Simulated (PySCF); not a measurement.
```xyz
14
charge 0, multiplicity 1
Zn    1.4256    0.5790   -0.1372
H     2.3747    0.8699   -1.3335
S     0.9187   -1.3245    1.1846
C     1.1583   -2.8019    0.1479
Zn   -1.2587   -0.4842    0.7558
H    -2.6260   -1.0924    0.3333
S    -0.3561    1.6977    0.9433
C    -1.1948    2.7866   -0.2500
H     0.8171   -2.6438   -0.8831
H     0.5969   -3.6366    0.5885
H     2.2265   -3.0552    0.1395
H    -0.5822    3.6862   -0.3955
H    -1.3522    2.2950   -1.2183
H    -2.1670    3.0804    0.1679
```

Work out the structure from the coordinates.

It has 14 atoms: 2 carbon, 8 hydrogen, 2 sulfur and 2 zinc (C₂H₈S₂Zn₂). Coordination, clear cases only: 2 S trigonal pyramidal; 2 C tetrahedral.

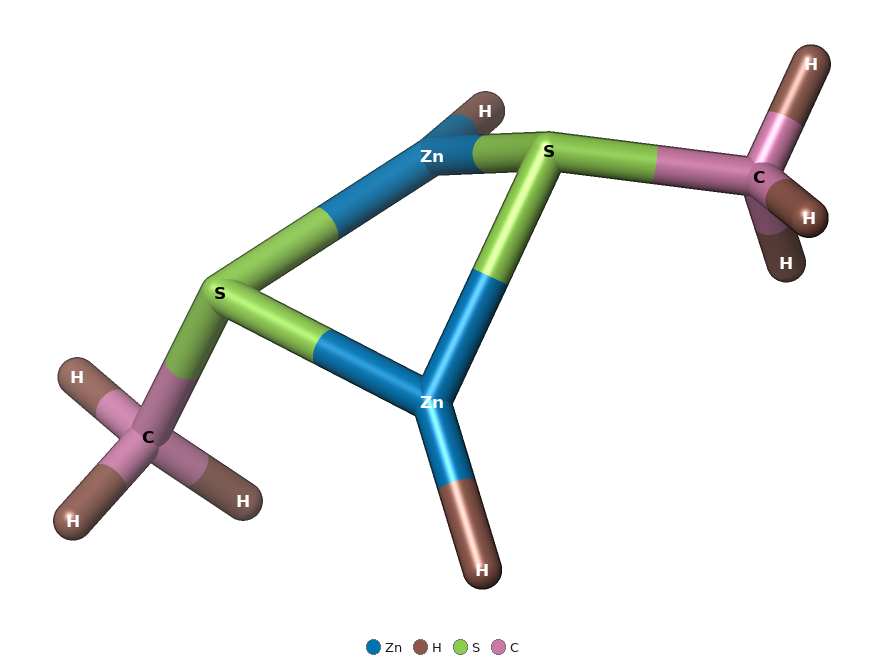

The picture comes from a calculation with PySCF.

Timing: the PySCF run behind this (14 atoms in its input) took 38 s on one thread of Arm Neoverse V2, with a peak memory of 0.97 GiB. The host was shared with other jobs.
